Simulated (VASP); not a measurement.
Geometry relaxation, with input and output: Li₄GeN₂ (part 1 of 4)

- system: Li₄GeN₂ (Imm2, 7 atoms in the cell)
- method: Kohn-Sham DFT of a periodic cell, PBE, VASP PAW PBE potentials, recommended, no spin polarisation (VASP 6.6.1)

The structure was built on a prototype by a generator; it need not be a known phase.

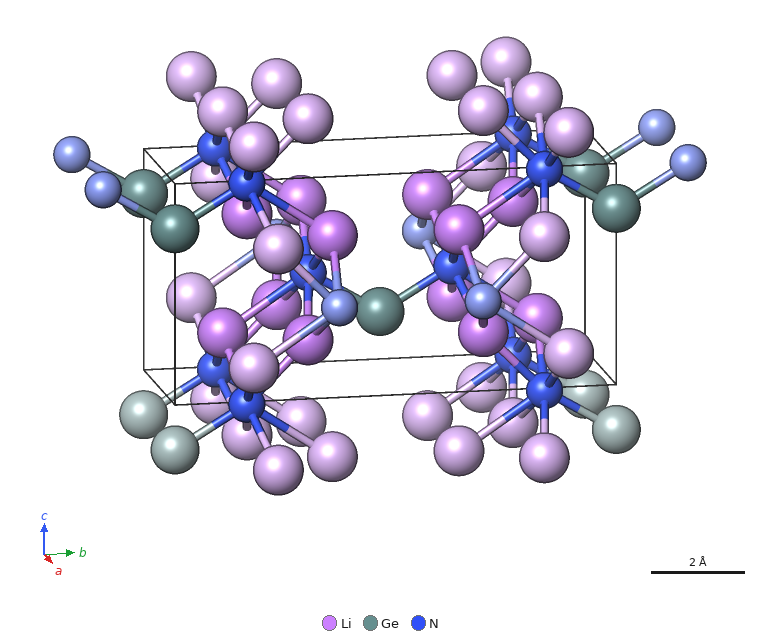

Fig. 1: The starting structure (ball-and-stick view of the cell 2 times as large as that of the calculation, set on its symmetry axes, seen slightly off an axis; neighbours outside the cell are drawn fainter).

## Results in brief

| quantity | value |
| --- | --- |
| outcome | converged |
| space group (tolerance 0.01 Å) | Imm2 (44) |
| electrons treated | 36 |
| free energy | −31.3952 eV |
| Fermi energy | 2.943 eV |
| gap on the k-point mesh | none (metallic) |
| pressure | 0.02 GPa |
| final volume | 82.98 Å³ |
| largest force (length of the vector) at the end | 0.003 eV/Å |
| final cell | a = 5.821 Å, b = 5.821 Å, c = 5.821 Å, α = 146.18°, β = 61.55°, γ = 130.21° |
| hardware | 8 threads of AMD EPYC (Zen 5), 192 GiB of memory available, shared host |
| wall time | 13 min (CPU time 1.7 h) |
| peak memory | 0.55 GiB |

## INCAR
```
PREC = Accurate
ENCUT = 520
EDIFF = 1E-7
ISMEAR = 0
SIGMA = 0.1
LREAL = F
LASPH = T
NELM = 120
ALGO = Normal
ISIF = 3
LWAVE = F
LCHARG = F
GGA = PE
IBRION = 2
NSW = 60
EDIFFG = -0.005
POTIM = 0.3
KPAR = 8
```

## KPOINTS
```
Automatic mesh
0
Gamma
  10 10 10
```

## POSCAR
```
Li4GeN2                                 
1.0
   -1.7069635097      4.8818834088      2.4620183885
    1.7069635097     -4.8818834088      2.4620183885
    1.7069635097      4.8818834088     -2.4620183885
  Li              Ge              N             
     4     1     2
Direct
     0.3770608200742648    0.7336410719638154    0.6434197481104567
     0.9656404509932240    0.2669956125723690    0.6986448384208481
     0.0902213238533593    0.7336410719638154    0.3565802518895438
     0.5683507741515211    0.2669956125723690    0.3013551615791519
     0.7973479320655646    0.7973479320655646    0.0000000000000000
     0.1513859943121635    0.9886934094310366    0.1626925748811259
     0.8260008345499037    0.9886934094310366    0.8373074251188741
```

Launch command:
```bash
cat potpaw_PBE.64/Li_sv/POTCAR potpaw_PBE.64/Ge_d/POTCAR potpaw_PBE.64/N/POTCAR > POTCAR
mpirun -np 8 vasp_std > vasp.out
```

## OSZICAR
```
N       E                     dE             d eps       ncg     rms          rms(c)
DAV:   1     0.305654548380E+03    0.30565E+03   -0.17866E+04  8324   0.280E+03
DAV:   2     0.176618223266E+02   -0.28799E+03   -0.27904E+03  8222   0.679E+02
DAV:   3    -0.288276212390E+02   -0.46489E+02   -0.45906E+02  9316   0.174E+02
DAV:   4    -0.382734533076E+02   -0.94458E+01   -0.94197E+01 14658   0.587E+01
DAV:   5    -0.386768833601E+02   -0.40343E+00   -0.40334E+00  9732   0.149E+01    0.135E+01
DAV:   6    -0.314832170339E+02    0.71937E+01   -0.39132E+01 12328   0.554E+01    0.552E+00
DAV:   7    -0.314860687800E+02   -0.28517E-02   -0.35571E+00  9676   0.115E+01    0.319E+00
DAV:   8    -0.313900476388E+02    0.96021E-01   -0.67357E-01 10466   0.670E+00    0.753E-01
DAV:   9    -0.313789291947E+02    0.11118E-01   -0.10999E-01 11442   0.267E+00    0.404E-01
DAV:  10    -0.313809161845E+02   -0.19870E-02   -0.17001E-02 10388   0.102E+00    0.133E-01
DAV:  11    -0.313808259475E+02    0.90237E-04   -0.26917E-03 10578   0.408E-01    0.471E-02
DAV:  12    -0.313808733679E+02   -0.47420E-04   -0.46467E-04 11604   0.134E-01    0.217E-02
DAV:  13    -0.313808750282E+02   -0.16603E-05   -0.44481E-05 11532   0.612E-02    0.121E-02
DAV:  14    -0.313808758111E+02   -0.78293E-06   -0.50248E-06 10484   0.182E-02    0.484E-03
DAV:  15    -0.313808753252E+02    0.48595E-06   -0.33324E-06  8522   0.145E-02    0.126E-03
DAV:  16    -0.313808754435E+02   -0.11832E-06   -0.34821E-07  7872   0.555E-03    0.104E-03
DAV:  17    -0.313808755038E+02   -0.60313E-07   -0.45759E-08  4860   0.192E-03
   1 F= -.31380876E+02 E0= -.31378820E+02  d E =-.313809E+02
       N       E                     dE             d eps       ncg     rms          rms(c)
DAV:   1    -0.313920416177E+02   -0.11166E-01   -0.20524E-01 10114   0.685E+00    0.584E-01
DAV:   2    -0.313875398150E+02    0.45018E-02   -0.20687E-02 10706   0.184E+00    0.321E-01
DAV:   3    -0.313857581520E+02    0.17817E-02   -0.27838E-03 10638   0.958E-01    0.110E-01
DAV:   4    -0.313855617957E+02    0.19636E-03   -0.48799E-04 11778   0.201E-01    0.335E-02
DAV:   5    -0.313855529857E+02    0.88100E-05   -0.71649E-05 10572   0.110E-01    0.117E-02
DAV:   6    -0.313855535185E+02   -0.53281E-06   -0.97485E-06 10500   0.276E-02    0.390E-03
DAV:   7    -0.313855535987E+02   -0.80187E-07   -0.94672E-07 10460   0.860E-03
   2 F= -.31385554E+02 E0= -.31383501E+02  d E =-.467809E-02
       N       E                     dE             d eps       ncg     rms          rms(c)
DAV:   1    -0.313986755110E+02   -0.13122E-01   -0.34782E-01 10106   0.888E+00    0.760E-01
DAV:   2    -0.313909945991E+02    0.76809E-02   -0.35055E-02 10706   0.236E+00    0.417E-01
DAV:   3    -0.313879869282E+02    0.30077E-02   -0.47011E-03 10632   0.123E+00    0.144E-01
DAV:   4    -0.313876505613E+02    0.33637E-03   -0.81567E-04 11778   0.260E-01    0.437E-02
DAV:   5    -0.313876362948E+02    0.14266E-04   -0.12210E-04 10610   0.144E-01    0.154E-02
DAV:   6    -0.313876371493E+02   -0.85454E-06   -0.16467E-05 10452   0.355E-02    0.502E-03
DAV:   7    -0.313876372823E+02   -0.13297E-06   -0.14813E-06 10672   0.115E-02    0.221E-03
DAV:   8    -0.313876374571E+02   -0.17481E-06   -0.15753E-07  5648   0.438E-03    0.506E-04
DAV:   9    -0.313876374575E+02   -0.40427E-09   -0.42257E-08  4452   0.250E-03
   3 F= -.31387637E+02 E0= -.31385582E+02  d E =-.676195E-02
       N       E                     dE             d eps       ncg     rms          rms(c)
DAV:   1    -0.313923657597E+02   -0.47283E-02   -0.62737E-01  7532   0.683E+00    0.372E-01
DAV:   2    -0.313916325065E+02    0.73325E-03   -0.13704E-02  9668   0.120E+00    0.216E-01
DAV:   3    -0.313908757188E+02    0.75679E-03   -0.21400E-03 11978   0.648E-01    0.536E-02
DAV:   4    -0.313908634111E+02    0.12308E-04   -0.32408E-04  9794   0.166E-01    0.242E-02
DAV:   5    -0.313908608339E+02    0.25772E-05   -0.29969E-05 11674   0.659E-02    0.867E-03
DAV:   6    -0.313908608774E+02   -0.43491E-07   -0.34647E-06  9590   0.146E-02    0.246E-03
DAV:   7    -0.313908608855E+02   -0.80695E-08   -0.32921E-07  8054   0.471E-03
   4 F= -.31390861E+02 E0= -.31388793E+02  d E =-.322343E-02
       N       E                     dE             d eps       ncg     rms          rms(c)
DAV:   1    -0.313930088805E+02   -0.21480E-02   -0.50692E-01  7524   0.614E+00    0.334E-01
DAV:   2    -0.313924249308E+02    0.58395E-03   -0.11048E-02  9688   0.108E+00    0.193E-01
DAV:   3    -0.313918159516E+02    0.60898E-03   -0.17214E-03 11994   0.583E-01    0.480E-02
DAV:   4    -0.313918062056E+02    0.97460E-05   -0.26318E-04  9744   0.150E-01    0.217E-02
DAV:   5    -0.313918040340E+02    0.21716E-05   -0.24605E-05 11710   0.596E-02    0.776E-03
DAV:   6    -0.313918040507E+02   -0.16693E-07   -0.27723E-06  9608   0.133E-02    0.220E-03
DAV:   7    -0.313918040491E+02    0.15766E-08   -0.23092E-07  6822   0.404E-03
   5 F= -.31391804E+02 E0= -.31389718E+02  d E =-.416659E-02
       N       E                     dE             d eps       ncg     rms          rms(c)
DAV:   1    -0.313935556404E+02   -0.17516E-02   -0.14820E-01  7524   0.348E+00    0.199E-01
DAV:   2    -0.313930062978E+02    0.54934E-03   -0.46788E-03  9662   0.704E-01    0.104E-01
DAV:   3    -0.313928230703E+02    0.18323E-03   -0.55399E-04 11654   0.295E-01    0.468E-02
DAV:   4    -0.313927903696E+02    0.32701E-04   -0.97879E-05 12054   0.853E-02    0.134E-02
DAV:   5    -0.313927900648E+02    0.30482E-06   -0.16960E-05 11744   0.320E-02    0.649E-03
DAV:   6    -0.313927898557E+02    0.20909E-06   -0.24306E-06  9930   0.106E-02    0.295E-03
DAV:   7    -0.313927899121E+02   -0.56374E-07   -0.36770E-07  7994   0.503E-03
   6 F= -.31392790E+02 E0= -.31390705E+02  d E =-.985863E-03
       N       E                     dE             d eps       ncg     rms          rms(c)
DAV:   1    -0.313993680688E+02   -0.65782E-02   -0.99777E-01  7524   0.902E+00    0.519E-01
DAV:   2    -0.313956569244E+02    0.37111E-02   -0.31600E-02  9654   0.182E+00    0.271E-01
DAV:   3    -0.313944208458E+02    0.12361E-02   -0.36133E-03 11576   0.757E-01    0.122E-01
DAV:   4    -0.313941883442E+02    0.23250E-03   -0.64390E-04 12066   0.221E-01    0.344E-02
DAV:   5    -0.313941842338E+02    0.41103E-05   -0.10405E-04 11896   0.850E-02    0.162E-02
DAV:   6    -0.313941824360E+02    0.17978E-05   -0.15281E-05  9588   0.261E-02    0.735E-03
DAV:   7    -0.313941826779E+02   -0.24188E-06   -0.22981E-06 10350   0.131E-02    0.261E-03
DAV:   8    -0.313941826570E+02    0.20913E-07   -0.16588E-07  5770   0.410E-03
   7 F= -.31394183E+02 E0= -.31392097E+02  d E =-.237861E-02
       N       E                     dE             d eps       ncg     rms          rms(c)
DAV:   1    -0.313948909546E+02   -0.70828E-03   -0.11876E-01  7524   0.312E+00    0.179E-01
DAV:   2    -0.313944467367E+02    0.44422E-03   -0.37565E-03  9670   0.632E-01    0.935E-02
DAV:   3    -0.313942982549E+02    0.14848E-03   -0.44965E-04 11624   0.266E-01    0.418E-02
DAV:   4    -0.313942723969E+02    0.25858E-04   -0.78952E-05 12078   0.766E-02    0.121E-02
DAV:   5    -0.313942721950E+02    0.20188E-06   -0.13506E-05 11762   0.288E-02    0.582E-03
DAV:   6    -0.313942720454E+02    0.14963E-06   -0.19569E-06  9904   0.962E-03    0.262E-03
DAV:   7    -0.313942720959E+02   -0.50517E-07   -0.28621E-07  7392   0.455E-03
   8 F= -.31394272E+02 E0= -.31392186E+02  d E =-.246805E-02
       N       E                     dE             d eps       ncg     rms          rms(c)
DAV:   1    -0.313947986799E+02   -0.52663E-03   -0.17498E-01  7524   0.402E+00    0.156E-01
DAV:   2    -0.313947861785E+02    0.12501E-04   -0.45882E-03 10378   0.726E-01    0.908E-02
DAV:   3    -0.313946267497E+02    0.15943E-03   -0.50837E-04 11790   0.301E-01    0.250E-02
DAV:   4    -0.313946189565E+02    0.77932E-05   -0.62544E-05  9090   0.668E-02    0.122E-02
DAV:   5    -0.313946173630E+02    0.15935E-05   -0.73234E-06 12710   0.245E-02    0.593E-03
DAV:   6    -0.313946169265E+02    0.43658E-06   -0.80336E-07  9804   0.102E-02    0.199E-03
DAV:   7    -0.313946168538E+02    0.72646E-07   -0.30229E-07  6950   0.387E-03
   9 F= -.31394617E+02 E0= -.31392531E+02  d E =-.344758E-03
       N       E                     dE             d eps       ncg     rms          rms(c)
DAV:   1    -0.313946467037E+02   -0.29777E-04   -0.14207E-02  7524   0.114E+00    0.444E-02
DAV:   2    -0.313946457977E+02    0.90593E-06   -0.36962E-04 10384   0.206E-01    0.258E-02
DAV:   3    -0.313946328029E+02    0.12995E-04   -0.39882E-05 11494   0.856E-02    0.703E-03
DAV:   4    -0.313946320021E+02    0.80083E-06   -0.51460E-06  9132   0.194E-02    0.340E-03
DAV:   5    -0.313946317408E+02    0.26129E-06   -0.56533E-07 10742   0.707E-03    0.166E-03
DAV:   6    -0.313946316258E+02    0.11504E-06   -0.65853E-08  4488   0.324E-03    0.508E-04
DAV:   7    -0.313946316040E+02    0.21795E-07   -0.38302E-08  4062   0.194E-03
  10 F= -.31394632E+02 E0= -.31392545E+02  d E =-.359508E-03
       N       E                     dE             d eps       ncg     rms          rms(c)
DAV:   1    -0.313948112415E+02   -0.17962E-03   -0.10061E-01  7524   0.267E+00    0.555E-02
DAV:   2    -0.313949045498E+02   -0.93308E-04   -0.17200E-03  8756   0.378E-01    0.278E-02
DAV:   3    -0.313948903861E+02    0.14164E-04   -0.16298E-04 13026   0.141E-01    0.112E-02
DAV:   4    -0.313948891309E+02    0.12552E-05   -0.14192E-05  9252   0.310E-02    0.591E-03
DAV:   5    -0.313948885090E+02    0.62190E-06   -0.17048E-06 12928   0.105E-02    0.189E-03
DAV:   6    -0.313948883329E+02    0.17606E-06   -0.30096E-07  7334   0.454E-03    0.719E-04
DAV:   7    -0.313948882936E+02    0.39337E-07   -0.39951E-08  4788   0.184E-03
  11 F= -.31394888E+02 E0= -.31392798E+02  d E =-.256690E-03
       N       E                     dE             d eps       ncg     rms          rms(c)
DAV:   1    -0.313949263956E+02   -0.38063E-04   -0.16045E-01  7524   0.337E+00    0.700E-02
DAV:   2    -0.313950745620E+02   -0.14817E-03   -0.27426E-03  8762   0.477E-01    0.351E-02
DAV:   3    -0.313950515571E+02    0.23005E-04   -0.26036E-04 13002   0.178E-01    0.142E-02
DAV:   4    -0.313950496443E+02    0.19128E-05   -0.22731E-05  9280   0.392E-02    0.749E-03
DAV:   5    -0.313950487727E+02    0.87158E-06   -0.27464E-06 13066   0.133E-02    0.240E-03
DAV:   6    -0.313950485418E+02    0.23087E-06   -0.50564E-07  8070   0.577E-03    0.921E-04
DAV:   7    -0.313950484958E+02    0.46050E-07   -0.53980E-08  5046   0.213E-03
  12 F= -.31395048E+02 E0= -.31392952E+02  d E =-.416892E-03
       N       E                     dE             d eps       ncg     rms          rms(c)
DAV:   1    -0.313950451255E+02    0.34163E-05   -0.21079E-02  7524   0.122E+00    0.254E-02
DAV:   2    -0.313950649978E+02   -0.19872E-04   -0.36016E-04  8782   0.173E-01    0.127E-02
DAV:   3    -0.313950623064E+02    0.26915E-05   -0.33818E-05 12968   0.644E-02    0.511E-03
DAV:   4    -0.313950619753E+02    0.33101E-06   -0.30043E-06  9280   0.141E-02    0.268E-03
DAV:   5    -0.313950617467E+02    0.22864E-06   -0.29000E-07  7852   0.484E-03    0.827E-04
DAV:   6    -0.313950616723E+02    0.74395E-07   -0.78840E-08  5016   0.274E-03
  13 F= -.31395062E+02 E0= -.31392963E+02  d E =-.430068E-03
       N       E                     dE             d eps       ncg     rms          rms(c)
DAV:   1    -0.313951417960E+02   -0.80049E-04   -0.63626E-03  7580   0.837E-01    0.461E-02
DAV:   2    -0.313951104174E+02    0.31379E-04   -0.27783E-04 11260   0.185E-01    0.224E-02
DAV:   3    -0.313951015460E+02    0.88714E-05   -0.21775E-05 11100   0.701E-02    0.102E-02
DAV:   4    -0.313951000548E+02    0.14912E-05   -0.31479E-06  9662   0.157E-02    0.314E-03
DAV:   5    -0.313951001757E+02   -0.12088E-06   -0.71413E-07  9220   0.689E-03    0.132E-03
DAV:   6    -0.313951002132E+02   -0.37589E-07   -0.14461E-07  4616   0.316E-03
  14 F= -.31395100E+02 E0= -.31392999E+02  d E =-.385409E-04
       N       E                     dE             d eps       ncg     rms          rms(c)
DAV:   1    -0.313953696816E+02   -0.26951E-03   -0.36181E-02  7572   0.199E+00    0.110E-01
DAV:   2    -0.313951926279E+02    0.17705E-03   -0.15676E-03 11178   0.440E-01    0.533E-02
DAV:   3    -0.313951427897E+02    0.49838E-04   -0.12450E-04 11098   0.167E-01    0.243E-02
DAV:   4    -0.313951327184E+02    0.10071E-04   -0.17962E-05  9584   0.374E-02    0.754E-03
DAV:   5    -0.313951326847E+02    0.33780E-07   -0.44203E-06 12076   0.163E-02    0.319E-03
DAV:   6    -0.313951327265E+02   -0.41867E-07   -0.79261E-07  8522   0.619E-03
  15 F= -.31395133E+02 E0= -.31393026E+02  d E =-.710542E-04
       N       E                     dE             d eps       ncg     rms          rms(c)
DAV:   1    -0.313951365321E+02   -0.38474E-05   -0.12413E-02  7524   0.973E-01    0.276E-02
DAV:   2    -0.313951503631E+02   -0.13831E-04   -0.26720E-04  8968   0.151E-01    0.158E-02
DAV:   3    -0.313951467131E+02    0.36500E-05   -0.22022E-05 13060   0.433E-02    0.623E-03
DAV:   4    -0.313951462128E+02    0.50033E-06   -0.29344E-06 10840   0.132E-02    0.188E-03
DAV:   5    -0.313951462011E+02    0.11683E-07   -0.32942E-07  8886   0.458E-03
  16 F= -.31395146E+02 E0= -.31393041E+02  d E =-.134746E-04
       N       E                     dE             d eps       ncg     rms          rms(c)
DAV:   1    -0.313951464310E+02   -0.21824E-06   -0.36135E-04  7524   0.166E-01    0.470E-03
DAV:   2    -0.313951468258E+02   -0.39479E-06   -0.76870E-06  8906   0.259E-02    0.268E-03
DAV:   3    -0.313951467668E+02    0.58983E-07   -0.61197E-07 11624   0.733E-03
  17 F= -.31395147E+02 E0= -.31393042E+02  d E =-.140403E-04
       N       E                     dE             d eps       ncg     rms          rms(c)
DAV:   1    -0.313951575928E+02   -0.10767E-04   -0.70730E-03  7524   0.754E-01    0.157E-02
DAV:   2    -0.313951655086E+02   -0.79157E-05   -0.13416E-04  9516   0.105E-01    0.771E-03
DAV:   3    -0.313951651238E+02    0.38483E-06   -0.10507E-05 12740   0.364E-02    0.373E-03
DAV:   4    -0.313951648989E+02    0.22489E-06   -0.75299E-07  9794   0.655E-03    0.165E-03
DAV:   5    -0.313951647459E+02    0.15301E-06   -0.57605E-08  5562   0.303E-03    0.479E-04
DAV:   6    -0.313951647127E+02    0.33142E-07   -0.18428E-08  4110   0.150E-03
  18 F= -.31395165E+02 E0= -.31393062E+02  d E =-.179459E-04
       N       E                     dE             d eps       ncg     rms          rms(c)
DAV:   1    -0.313951286208E+02    0.36125E-04   -0.63616E-02  7524   0.226E+00    0.472E-02
DAV:   2    -0.313951979847E+02   -0.69364E-04   -0.12162E-03  9564   0.318E-01    0.232E-02
```
